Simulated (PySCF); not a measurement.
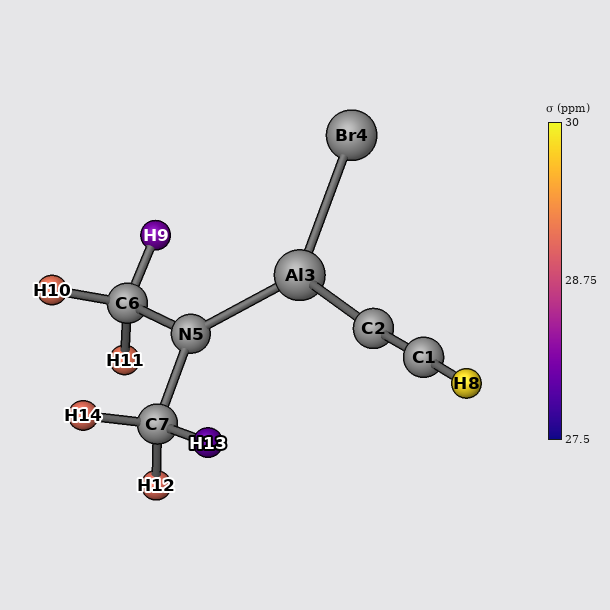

Atoms are coloured by their isotropic NMR shieldings (H only, the others grey). Computed geometry: GFN2-xTB optimisation. No frequency run is at hand to confirm it as a minimum. Properties computed with GIAO PBE0/pcSseg-1 NMR shielding, non-relativistic, gas phase (PySCF 2.14.0).

Give the isotropic NMR shieldings of the H atoms atom by atom.

```tsv
atom	σ (ppm)
H8	29.83
H9	28.09
H10	29.13
H11	29.13
H12	29.08
H13	27.97
H14	29.08
```

The geometry is semi-empirical. Around Al, Br such bond lengths and angles can be off by a tenth of an ångström or more and by several degrees, and values that hang on the shape move with them.

Cost: the PBE0/pcSseg-1 NMR shielding run behind this (14 atoms in its input) needed 57 s of wall time on one thread of Arm Neoverse N1, with a peak memory of 0.77 GiB. The host was shared with other jobs.
